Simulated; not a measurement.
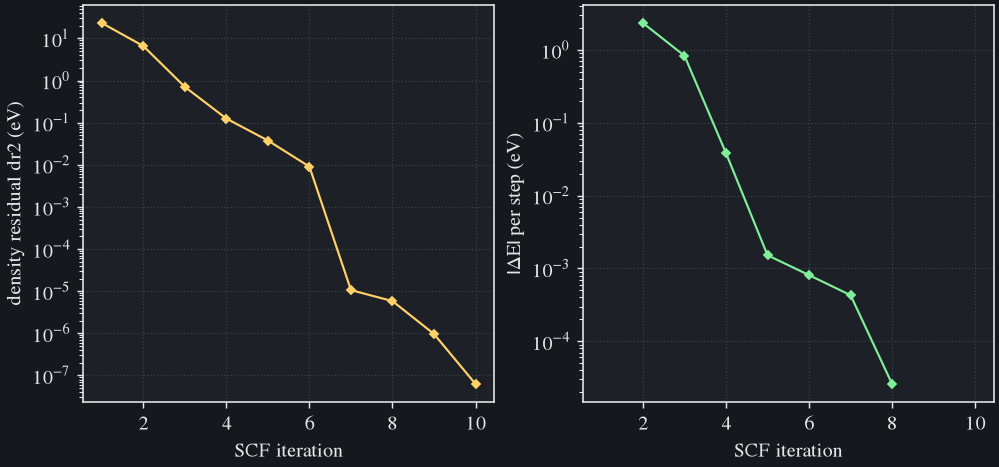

The plot shows the SCF iterations of a calculation: density residual dr2, step-to-step change of the Harris–Foulkes energy. Energy differences below 3 × 10⁻⁶ eV aren't drawn. The starting density is a sum of atomic densities corrected by a trained network.

B6Br (7 atoms in the cell, total charge +6), run with an electronic-structure code.

```
crystal:
  lattice:
    - [4.2445594141, 0.0, 0.0]
    - [0.0, 4.2445594141, 0.0]
    - [0.0, 0.0, 4.2445594141]
  atoms:
    - { symbol: B, position: [0.197366682, 0.5, 0.5] }
    - { symbol: B, position: [0.5, 0.197366682, 0.5] }
    - { symbol: B, position: [0.802633318, 0.5, 0.5] }
    - { symbol: B, position: [0.5, 0.802633318, 0.5] }
    - { symbol: B, position: [0.5, 0.5, 0.197366682] }
    - { symbol: B, position: [0.5, 0.5, 0.802633318] }
    - { symbol: Br, position: [0.0, 0.0, 0.0] }
basis:
  ecutwfc: 420
kpoints:
  mp_grid: { grid: [10, 10, 10] }
hamiltonian:
  xc: pbe
scf:
  occupations: { method: gaussian, width: 0.1 }
  max_iter: 60
output:
  forces: true
  eigenvalues: true
  stress: true
total_charge: 6
```

Launched with:
```bash
dft run input.yaml --threads 1 --pin off --max-ram 2048MiB --backend cpu --events-out ev --progress --plain --runs-dir out
```

Was self-consistency reached?

Converged, in 10 iterations. The residual falls at every step. From the first spectrum the program read the system as a metal and chose the Kerker preconditioner.

Read the residual at the first and at the last step drawn.

It starts near 20 and ends near 6 × 10⁻⁸ eV.

Is anything amiss with this input?

The input holds a fault (a charge that the system can't hold). The SCF closed all the same, which doesn't make the results meaningful for the real system.

Timing: the run behind this (7 atoms in its input) took 2.2 s of wall time on one thread of AMD EPYC 9R45 (Zen 5), with a peak memory of 0.41 GiB. The host was shared, and the program was a development build.
